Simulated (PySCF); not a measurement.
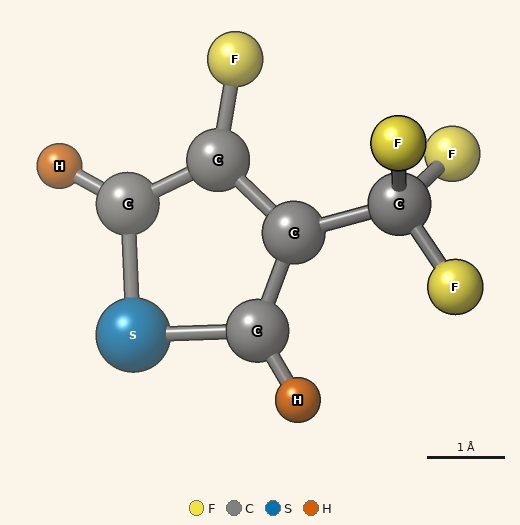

Figure 1. The input geometry (ball-and-stick view, seen at a tilt). Bond lengths as drawn: C–C 1.36 to 1.49 Å, C–F 1.33 to 1.34 Å, C–H 1.07 Å and C–S 1.71 Å.

**NMR shielding calculation of C5H2F4S**

The run: NMR shielding calculation of C5H2F4S, SMILES Fc1cscc1C(F)(F)F. Method and program: GIAO BHandHLYP/pcSseg-1 NMR shielding, non-relativistic, gas phase (PySCF 2.14.0).

The geometry comes from this level: GFN2-xTB. Figures and captions count atoms from 1; the log counts them from 0 in places.

**Log**
```
coarse grid: 12640 points
cycle   1  E = -988.6991198383  dE =  2.293e+00  |g| = 1.003e+00  |ddm| = 3.619e+00
cycle   2  E = -988.6846468928  dE =  1.447e-02  |g| = 1.138e+00  |ddm| = 1.216e+00
cycle   3  E = -988.8792118751  dE = -1.946e-01  |g| = 8.430e-02  |ddm| = 7.017e-01
cycle   4  E = -988.8802523037  dE = -1.040e-03  |g| = 5.119e-02  |ddm| = 1.199e-01
cycle   5  E = -988.8808933613  dE = -6.411e-04  |g| = 1.219e-02  |ddm| = 6.165e-02
cycle   6  E = -988.8809271017  dE = -3.374e-05  |g| = 2.784e-03  |ddm| = 1.392e-02
cycle   7  E = -988.8809289749  dE = -1.873e-06  |g| = 8.563e-04  |ddm| = 3.352e-03
final grid: 124952 points
cycle   8  E = -988.9408782845  dE = -1.880e-05  |g| = 4.354e-03  |ddm| = 1.610e-02
cycle   9  E = -988.9408777289  dE =  5.556e-07  |g| = 4.844e-03  |ddm| = 7.004e-03
cycle  10  E = -988.9408815039  dE = -3.775e-06  |g| = 2.669e-04  |ddm| = 3.577e-03
cycle  11  E = -988.9408815121  dE = -8.119e-09  |g| = 1.783e-04  |ddm| = 4.054e-04
cycle  12  E = -988.9408815184  dE = -6.367e-09  |g| = 4.140e-05  |ddm| = 1.797e-04
cycle  13  E = -988.9408815189  dE = -4.229e-10  |g| = 1.058e-05  |ddm| = 5.046e-05
```

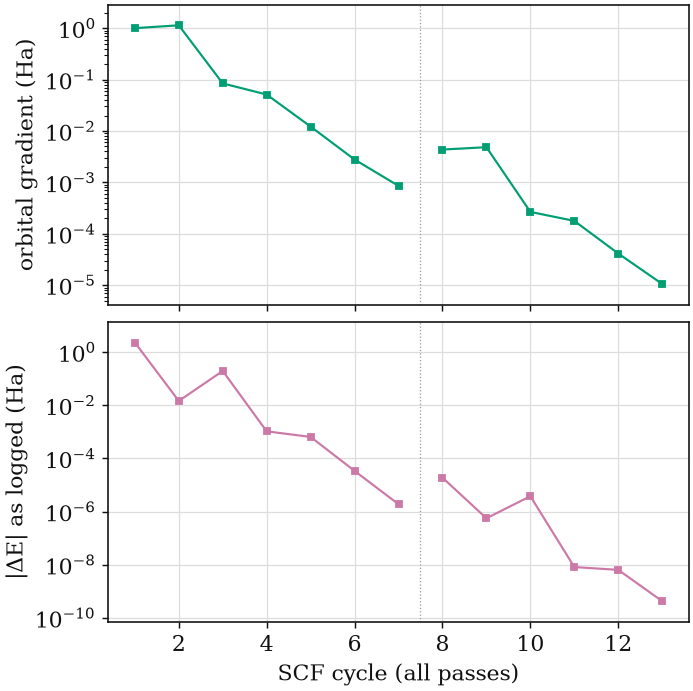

Figure 2. Convergence of the self-consistent field: orbital gradient and size of the energy change against the SCF cycle. The dotted line marks the change from a coarse to the final integration grid. The first 7 cycles use a coarse grid, the final grid takes over at cycle 8, and the field converges after 13 cycles in all.

```
converged SCF energy = -988.9408815189

GIAO shielding tensors (ppm)
atom      isotropic    diamagn.    paramagn.     s11        s22        s33       span
  0 F      325.306     473.349    -148.043    220.100    321.294    434.524    214.424
  1 C       20.614     242.859    -222.244    -56.420     45.278     72.986    129.406
  2 C       67.658     263.705    -196.048     -6.026     59.076    149.923    155.949
  3 S      332.663    1055.451    -722.787    155.052    362.685    480.252    325.200
  4 C       44.860     253.847    -208.986    -51.661     28.881    157.360    209.021
  5 C       56.539     266.509    -209.970    -15.550     49.113    136.053    151.603
  6 C       61.093     234.531    -173.438     57.475     58.784     67.019      9.544
  7 F      254.845     472.973    -218.128    173.375    244.302    346.859    173.483
  8 F      254.884     472.989    -218.104    173.472    244.352    346.828    173.356
  9 F      271.579     473.040    -201.461    192.627    254.095    368.014    175.387
 10 H       24.987      30.054      -5.067     21.274     25.727     27.962      6.688
 11 H       24.191      30.776      -6.584     20.524     24.772     27.279      6.755
```

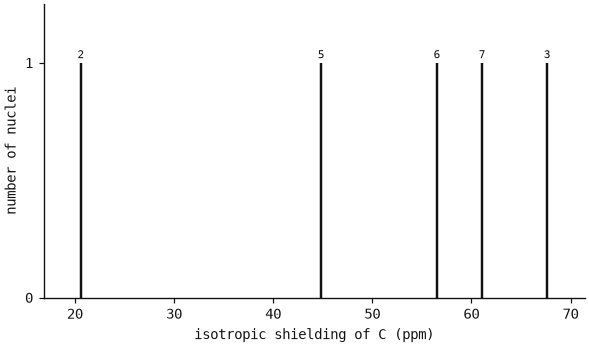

Figure 3. Isotropic shieldings of the carbon nuclei in this fixed geometry, labelled by atom number; shielding grows to the right, so chemical shift grows to the left. The least shielded is C2 (20.6 ppm), the most shielded C3 (67.7 ppm).

The run was set up as follows.

**The input**
```
{"job": {"kind": "nmr", "xc": "BHandHLYP", "basis": "pcSseg-1", "pop": false}, "charge": 0, "multiplicity": 1}
F      0.689645    -2.080095     0.389134
C      0.853504    -0.793530     0.084716
C      2.061693    -0.226901    -0.170976
S      1.894803     1.441338    -0.525104
C      0.199617     1.374669    -0.330311
C     -0.230030     0.121632    -0.004825
C     -1.657418    -0.254728     0.230903
F     -2.085860    -1.196882    -0.622087
F     -1.863055    -0.731516     1.467399
F     -2.480262     0.795399     0.084766
H      3.021473    -0.700964    -0.166930
H     -0.402911     2.250893    -0.462712
```

The first line tells a small driver script what to run in PySCF; the rest is the geometry in Å.

Command:
```bash
OMP_NUM_THREADS=1 python <driver script> task.json out
```

**Key numbers**

- outcome: converged
- total energy: −988.940882 hartree
- HOMO: −8.60 eV
- LUMO: −0.31 eV
- dipole moment: 3.39 D
- isotropic shielding, F: 254.8 to 325.3 ppm
- isotropic shielding, C: 20.6 to 67.7 ppm
- isotropic shielding, S: 332.7 ppm
- isotropic shielding, H: 24.2 to 25.0 ppm
- hardware: 1 CPU thread, shared host
- wall time: 27 s
- peak memory: 0.86 GiB

**Notes**

Settings chosen away from the usual ones: BHandHLYP/pcSseg-1.

Hardware: one thread of Arm Neoverse V2. The machine was shared with other jobs.
